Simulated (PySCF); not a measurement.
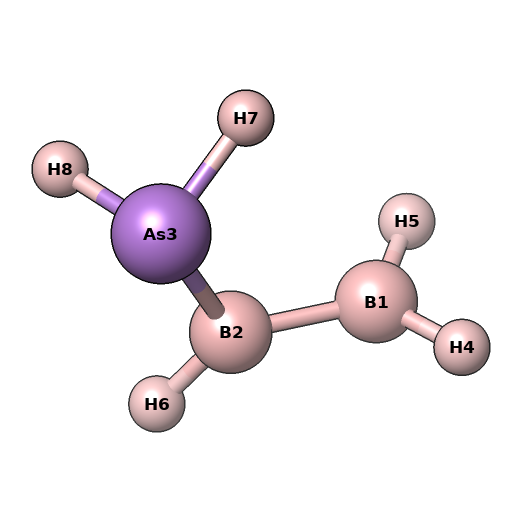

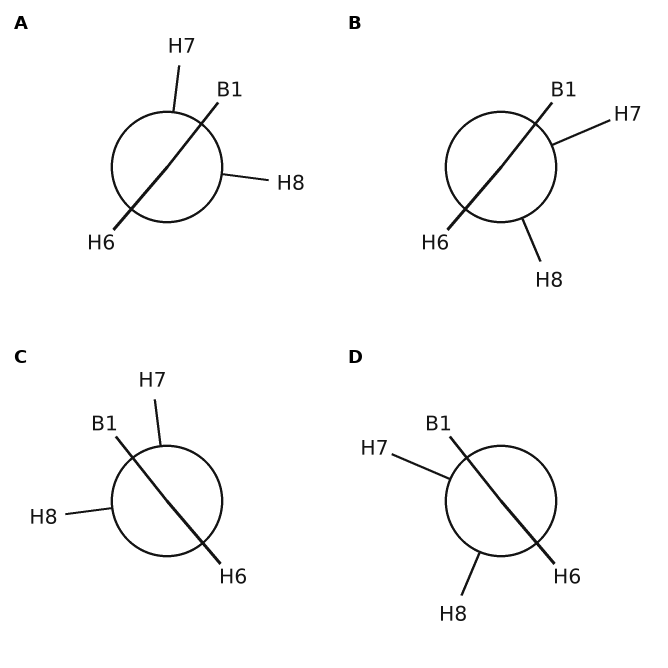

Atoms fade into the background with distance from the viewer. Bonds that would overlap in a projection are set slightly apart. Computed geometry: GFN2-xTB optimisation. No frequency run is at hand to confirm it as a minimum.

Q: Which Newman projection shows the view along B2–As3, with B2 in front?

A: B. The torsion angle B1–B2–As3–H7 is 28°, synperiplanar.

The TDDFT CAM-B3LYP/def2-SVPD run behind this (8 atoms in its input) took 26 s of wall time on one thread of Intel Xeon at 2.5 GHz, with a peak memory of 0.5 GiB. The host was shared with other jobs.
